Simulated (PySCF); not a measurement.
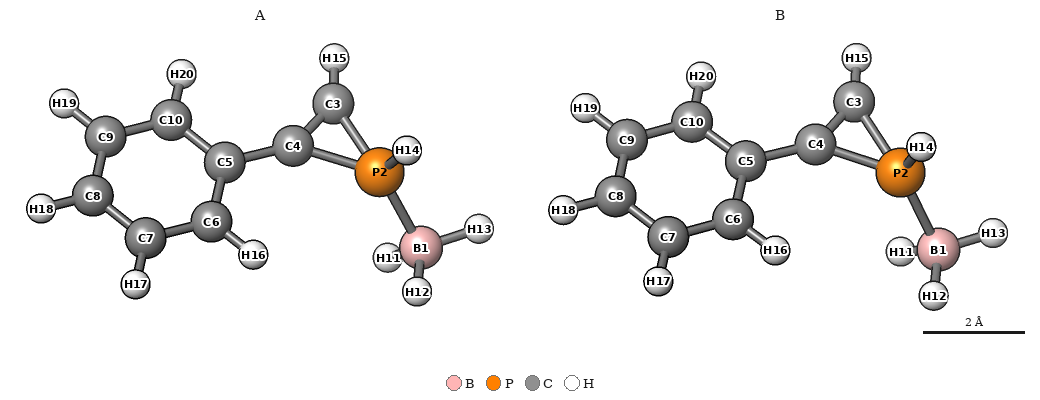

Two geometries of C$_{8}$H$_{10}$BP, drawn at one scale. One is the start of a relaxation, the other its converged end. The picture is a ball-and-stick view, seen at a tilt.

Method: PBE0-D3(BJ)/def2-SVP geometry optimisation, gas phase (PySCF 2.14.0, density-fitted response routines). 

Q: Which one is relaxed?

A: Structure A is the relaxed one. The start comes from GFN2-xTB. Its atoms were then displaced at random by about 0.01 Å. The largest moves after the best rigid fit, 0.19 Å, are those of H11 and H12. Largest moves by element: H 0.19 Å, B 0.09 Å, P 0.09 Å, C 0.09 Å. Near-neighbour distances that change, for instance: B1–H13 1.153 → 1.223 Å, B1–P2 1.980 → 1.912 Å, P2–C3 1.826 → 1.783 Å, B1–H11 1.182 → 1.219 Å. Among the angles between lasting bonds that change: B1–P2–H14 128.3° → 117.7°, C3–P2–H14 102.5° → 107.8°, P2–B1–H11 100.4° → 105.3°. After 8 geometry steps the energy has fallen by 6.18 kcal/mol. Cost: 2.5 min on 1 thread of AMD EPYC 9R45 96-Core Processor, on a shared host.
